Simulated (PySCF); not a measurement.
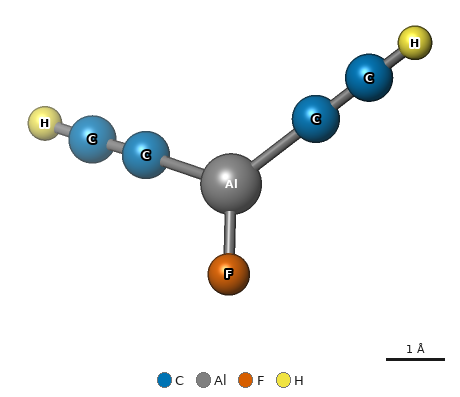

Starting structure of C$_{4}$H$_{2}$AlF. A ball-and-stick model, seen at a tilt.

The start comes from GFN2-xTB. Its atoms were then displaced at random by about 0.01 Å.

Level of theory: PBE0-D3(BJ)/def2-SVP geometry optimisation, gas phase (PySCF 2.14.0, density-fitted response routines).

```xyz
8

C     2.4487    1.4498    0.7824
C     1.5425    0.7523    0.3609
Al    0.1472   -0.4076   -0.3440
F     0.5335   -1.2000   -1.7432
C    -1.5696   -0.7209    0.4556
C    -2.6598   -0.9109    0.9500
H     3.2014    2.1021    1.1452
H    -3.5888   -1.0838    1.3754
```

Q: Predict the outcome.

A: After 7 geometry steps the energy has fallen by 8.81 kJ/mol. H7 moves most after the best rigid fit: 0.12 Å. Largest moves by element: H 0.12 Å, C 0.09 Å, F 0.07 Å, Al 0.07 Å. Near-neighbour distances that change, for instance: C2–Al3 1.947 → 1.892 Å, C6–H8 1.036 → 1.077 Å, Al3–C5 1.920 → 1.893 Å, C1–H7 1.060 → 1.077 Å. Among the angles between lasting bonds that change: C2–Al3–F4 115.1° → 118.2°, C2–C1–H7 176.9° → 179.8°, C2–Al3–C5 126.0° → 123.1°.

History of the run:

```csv
step,"E − E(0), kJ/mol"
0,0.00
1,-7.87
2,-8.45
3,-8.58
4,-8.67
5,-8.76
6,-8.79
7,-8.81
```

The structure at the end:

```xyz
8

C     2.3573    1.4442    0.8026
C     1.5071    0.7078    0.3293
Al    0.1835   -0.4351   -0.3919
F     0.5266   -1.2395   -1.8026
C    -1.5034   -0.7064    0.4232
C    -2.5851   -0.8685    0.9645
H     3.1100    2.0922    1.2178
H    -3.5409   -1.0138    1.4393
```

After the run, drawn alike:

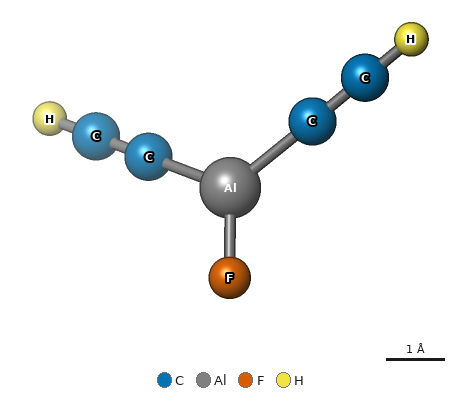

Run time: the PBE0-D3(BJ)/def2-SVP geometry optimisation behind this (8 atoms in its input) took 25 s (wall time) on one thread of Arm Neoverse V1, with a peak memory of 0.4 GiB. The host was shared with other jobs.
